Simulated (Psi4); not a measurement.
# C4H7ClO (2-chloroethyl vinyl ether) at HSE06/6-31G(d) (spherical functions)

Aim: the energy change on altering one bond length of C4H7ClO (2-chloroethyl vinyl ether) at HSE06/6-31G* (spherical functions), from 2 runs. 

The results are computed with Psi4 1.11.

1 further run of the same task is left out (set aside as unsound or not needed).

**1. The molecule**

C4H7ClO: 13 atoms, total charge 0, spin state singlet. SMILES: `C=COCCCl`. The coordinates come from a PBE0-D4/def2-TZVP relaxation. This is one conformer, not always the lowest.

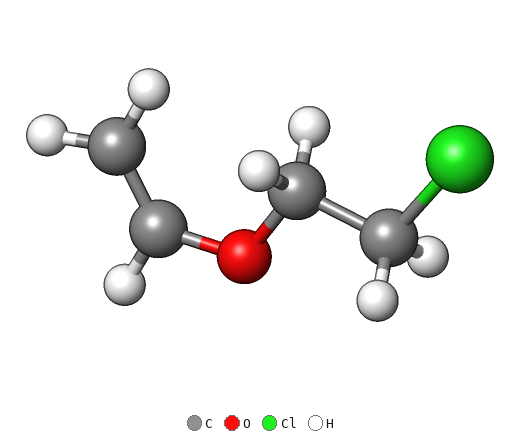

The structure, seen from a chosen angle (carbon grey, oxygen red, chlorine green, hydrogen white).

**2. A single-point energy at HSE06/6-31G(d) (spherical functions)**

The input, calc.dat:

```
memory 2200 mb

molecule {
  0 1
  C
  C 1 R2
  O 2 R3 1 A3
  C 3 R4 2 A4 1 D4
  C 4 R5 3 A5 2 D5
  Cl 5 R6 4 A6 3 D6
  H 1 R7 2 A7 3 D7
  H 1 R8 7 A8 2 D8
  H 2 R9 1 A9 7 D9
  H 4 R10 3 A10 2 D10
  H 4 R11 10 A11 3 D11
  H 5 R12 4 A12 10 D12
  H 5 R13 12 A13 4 D13

  R2 = 1.328497
  R3 = 1.347404
  A3 = 127.84684
  R4 = 1.409717
  A4 = 116.59487
  D4 = 0.01267
  R5 = 1.508426
  A5 = 106.64119
  D5 = 179.9778
  R6 = 1.776037
  A6 = 109.52812
  D6 = 179.9999
  R7 = 1.08081
  A7 = 118.61499
  D7 = -179.98607
  R8 = 1.08131
  A8 = 117.71493
  D8 = -179.98633
  R9 = 1.084474
  A9 = 122.05259
  D9 = -0.00141
  R10 = 1.096142
  A10 = 110.4899
  D10 = 59.84273
  R11 = 1.096153
  A11 = 108.22001
  D11 = 121.09469
  R12 = 1.08884
  A12 = 111.11007
  D12 = 59.13502
  R13 = 1.088833
  A13 = 109.34007
  D13 = -123.0001
  symmetry c1
  no_reorient
  no_com
}

set basis 6-31G*
set puream true
set e_convergence 1e-09
set d_convergence 1e-08
set scf_type pk
set dft_radial_points 99
set dft_spherical_points 590

e_tot, wfn = energy("hse06", return_wfn=True)
oeprop(wfn, "QUADRUPOLE", "MAYER_INDICES", "MULLIKEN_CHARGES", title="HSE06")
```

Started as:

```
psi4 -n 1 calc.dat calc.out
```

calc.out:

```text
[...]
  Running in c1 symmetry.
[...]
  Nuclear repulsion =  277.781619639484916
[...]
  Multiplicity = 1
[...]
  Nalpha       = 28
  Nbeta        = 28
[...]
    Number of basis functions: 102
[...]
   @RKS iter   1:  -691.36642078219450   -2.18927e-01   6.68618e-03 ADIIS/DIIS
[...]
   @RKS iter  12:  -691.61799808273884   -5.85487e-11   3.82220e-09 DIIS
[...]
    Orbital Energies [Eh]
    ---------------------
    Doubly Occupied:
       1A   -101.684619     2A    -19.247761     3A    -10.279912
       4A    -10.277509     5A    -10.271692     6A    -10.198102
       7A     -9.509064     8A     -7.242551     9A     -7.232758
      10A     -7.232559    11A     -1.094425    12A     -0.880705
      13A     -0.783013    14A     -0.735085    15A     -0.647409
      16A     -0.582578    17A     -0.515033    18A     -0.510506
      19A     -0.483278    20A     -0.429068    21A     -0.422131
      22A     -0.415008    23A     -0.380355    24A     -0.345729
      25A     -0.343619    26A     -0.302440    27A     -0.299106
      28A     -0.230792
[...]
  @RKS Final Energy:  -691.61799808273884
   => Energetics <=
    Nuclear Repulsion Energy =            277.7816196394849158
    One-Electron Energy =               -1500.0045280103011009
    Two-Electron Energy =                 577.5248567599378475
    DFT Exchange-Correlation Energy =     -46.9199464718604489
    Empirical Dispersion Energy =           0.0000000000000000
    VV10 Nonlocal Energy =                  0.0000000000000000
    Total Energy =                       -691.6179980827388363
[...]
 Multipole Moments:
 ------------------------------------------------------------------------------------
     Multipole            Electronic (a.u.)      Nuclear  (a.u.)        Total (a.u.)
 ------------------------------------------------------------------------------------
 L = 1.  Multiply by 2.5417464519 to convert [e a0] to [Debye]
 Dipole X            :          0.0016961           -0.0016121            0.0000840
 Dipole Y            :         -8.6856497            9.1709465            0.4852968
 Dipole Z            :          2.8084193           -2.7514652            0.0569541
 Magnitude           :                                                    0.4886274
 L = 2.  Multiply by 1.3450342976 to convert [e a0^2] to [Debye ang]
 Quadrupole XX       :        -44.1095826           11.2682370          -32.8413456
 Quadrupole XY       :          0.1891490           -0.1868277            0.0023213
[...]
  Mulliken Charges: (a.u.)
   Center  Symbol    Alpha    Beta     Spin     Total
       1     C     3.23364  3.23364  0.00000 -0.46728
       2     C     2.93021  2.93021  0.00000  0.13957
       3     O     4.22949  4.22949  0.00000 -0.45899
       4     C     3.03517  3.03517  0.00000 -0.07034
       5     C     3.23034  3.23034  0.00000 -0.46068
       6    CL     8.52805  8.52805  0.00000 -0.05610
       7     H     0.41226  0.41226  0.00000  0.17549
       8     H     0.41201  0.41201  0.00000  0.17599
       9     H     0.41120  0.41120  0.00000  0.17759
      10     H     0.40624  0.40624  0.00000  0.18752
      11     H     0.40624  0.40624  0.00000  0.18752
[...]
```

It took 69 s on 1 thread of AMD EPYC 7R43 (Zen 3), shared host; peak memory 1.1 GiB.

**3. The distorted shape: energy and forces at HSE06/6-31G(d) (spherical functions)**

The input, run.py:

```python
import psi4

psi4.set_memory('2200 MB')
psi4.set_num_threads(1)
psi4.core.set_output_file('output.dat', False)

geom = psi4.geometry("""
C      2.164297    -0.298987     0.887879
C      1.529477     0.726023     0.329969
O      0.223827     0.814183     0.009029
C     -0.574053    -0.312007     0.296059
C     -1.975303     0.026893    -0.147781
Cl    -3.050833    -1.347807     0.180459
H      3.223627    -0.208097     1.082069
H      1.680567    -1.226447     1.161839
H      2.041077     1.645033     0.065829
H     -0.554093    -0.532847     1.369539
H     -0.203243    -1.192167    -0.241871
H     -2.360893     0.888603     0.394759
H     -2.020180     0.289730    -1.537940
symmetry c1
""")

options = {'basis': '6-31G*', 'puream': True, 'e_convergence': 1e-09, 'd_convergence': 1e-08, 'scf_type': 'pk', 'dft_radial_points': 99, 'dft_spherical_points': 590}
psi4.set_options(options)

result = psi4.gradient("HSE06", molecule=geom)
print('gradient / Eh bohr^-1')
print(result.np.round(6))
for k, v in sorted(psi4.core.scalar_variables().items()):
    print(f'{k:45s} {v:18.10f}')
```

Started as:

```
python run.py
```

output.dat (excerpt; [...] marks lines left out):

```text
[...]
  Running in c1 symmetry.
[...]
  Nuclear repulsion =  276.375735559894338
[...]
  Multiplicity = 1
[...]
  Nalpha       = 28
  Nbeta        = 28
[...]
    Number of basis functions: 102
[...]
   @RKS iter   1:  -691.32831366145990   -2.93001e-01   6.62606e-03 DIIS/ADIIS
[...]
   @RKS iter  12:  -691.58051589764091   -2.84217e-12   6.39311e-09 DIIS
[...]
  @RKS Final Energy:  -691.58051589764091
   => Energetics <=
    Nuclear Repulsion Energy =            276.3757355598943377
    One-Electron Energy =               -1497.1804044211412474
    Two-Electron Energy =                 576.0713104354747429
    DFT Exchange-Correlation Energy =     -46.8471574718687052
    Empirical Dispersion Energy =           0.0000000000000000
    VV10 Nonlocal Energy =                  0.0000000000000000
    Total Energy =                       -691.5805158976409075
[...]
 Multipole Moments:
[...]
  -Total Gradient:
     Atom            X                  Y                   Z
    ------   -----------------  -----------------  -----------------
       1       -0.002871340302     0.002768194834    -0.001824620131
       2        0.000015822933    -0.002298067793     0.000786862831
       3        0.003927396007    -0.002076363106     0.001123752835
       4       -0.002356456594    -0.001684876532     0.007835119483
       5        0.004762034778    -0.010697052013     0.078659366204
       6        0.000849617123     0.000246146243     0.000979780431
       7       -0.001852225522     0.000582481351    -0.000612957849
       8        0.000339935998     0.001881474266    -0.000658993071
       9       -0.000036212226    -0.001395787258     0.000591966938
      10        0.001071012135     0.000118595342    -0.002263074584
      11       -0.000688881161     0.001365239463     0.000059973608
      12        0.001132999803    -0.003215287951     0.005108595948
[...]
```

On the terminal:

```text
gradient / Eh bohr^-1
[[-2.8710e-03  2.7680e-03 -1.8250e-03]
 [ 1.6000e-05 -2.2980e-03  7.8700e-04]
 [ 3.9270e-03 -2.0760e-03  1.1240e-03]
 [-2.3560e-03 -1.6850e-03  7.8350e-03]
 [ 4.7620e-03 -1.0697e-02  7.8659e-02]
 [ 8.5000e-04  2.4600e-04  9.8000e-04]
 [-1.8520e-03  5.8200e-04 -6.1300e-04]
 [ 3.4000e-04  1.8810e-03 -6.5900e-04]
 [-3.6000e-05 -1.3960e-03  5.9200e-04]
 [ 1.0710e-03  1.1900e-04 -2.2630e-03]
 [-6.8900e-04  1.3650e-03  6.0000e-05]
 [ 1.1330e-03 -3.2150e-03  5.1090e-03]
 [-4.3000e-03  1.4397e-02 -8.9781e-02]]
CURRENT ENERGY                                   -691.5805158976
CURRENT REFERENCE ENERGY                         -691.5805158976
DD SOLVATION ENERGY                                 0.0000000000
DFT FUNCTIONAL TOTAL ENERGY                      -691.5805158976
DFT TOTAL ENERGY                                 -691.5805158976
DFT VV10 ENERGY                                     0.0000000000
DFT XC ENERGY                                     -46.8471574719
GRID ELECTRONS ALPHA                               27.9999989916
GRID ELECTRONS BETA                                27.9999989916
GRID ELECTRONS TOTAL                               55.9999979832
NUCLEAR REPULSION ENERGY                          276.3757355599
ONE-ELECTRON ENERGY                             -1497.1804044211
PCM POLARIZATION ENERGY                             0.0000000000
PE ENERGY                                           0.0000000000
SCF ITERATION ENERGY                             -691.5805158976
SCF ITERATIONS                                     12.0000000000
SCF TOTAL ENERGY                                 -691.5805158976
TWO-ELECTRON ENERGY                               576.0713104355
XC GRID RADIAL POINTS                              99.0000000000
XC GRID SPHERICAL POINTS                          590.0000000000
XC GRID TOTAL POINTS                           705351.0000000000
```

Wall time 89 s (1 thread of AMD EPYC 7R43 (Zen 3), shared host); peak memory 1.1 GiB.

**4. Outcome**

Level: HSE06/6-31G* (spherical functions).

| quantity | value |
| --- | --- |
| first shape: total energy | -691.61800 Eh |
| first shape: dipole moment | 1.24 D |
| first shape: HOMO energy | -6.28 eV |
| first shape: LUMO energy | 0.62 eV |
| first shape: HOMO–LUMO gap | 6.90 eV |
| distorted shape: total energy | -691.58052 Eh |
| distorted shape: dipole moment | 1.17 D |
| distorted shape: HOMO energy | -6.29 eV |
| distorted shape: LUMO energy | 0.38 eV |
| distorted shape: HOMO–LUMO gap | 6.67 eV |
| distorted shape: largest force on an atom | 4.681 eV/Å |
| energy change with the C5–H13 bond stretched from 1.089 to 1.415 Å | 1.020 eV |

**Reading.** With the C5–H13 bond stretched from 1.089 to 1.415 Å the energy rises by 1.02 eV (24 kcal/mol). The first shape isn't relaxed at this level, so the change isn't measured from a minimum. Mulliken charges (first shape) run from -0.47 on C1 to +0.23 on H12; they depend strongly on the basis.
